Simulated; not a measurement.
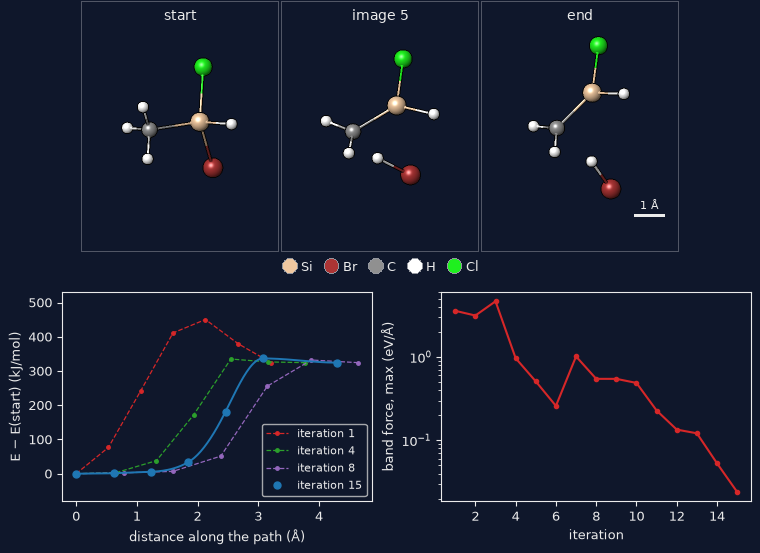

NEB run on CH₄BrClSi. Images are numbered from 0 (start) to 6 (end). The plot follows the band through its iterations. A ball-and-stick model, seen at a tilt.

Method: RKS PBE0-D4/def2-SVP. Set-up: 5 movable images; climbing image.

**Did the band converge, and can the barrier be trusted?**

The run is converged, with reservations. The band converged in 15 iterations. The largest component of the band force went from 3.6 to 0.024 eV/Å. The climbing image converged on the top of the path. The largest force component is 0.25 eV/Å at the start and 0.29 eV/Å at the end; unless such forces sit on atoms held in place, that end is no minimum, and the barrier measured from it can be far off. The first iteration put the highest image at 450.4 kJ/mol. The highest point, image 5, lies 336.6 kJ/mol above the start and 12.2 kJ/mol above the end; the end is at +324.4 kJ/mol relative to the start.

The run took 5.9 min on 4 threads of Intel Xeon @ 2.50GHz, on a shared host.
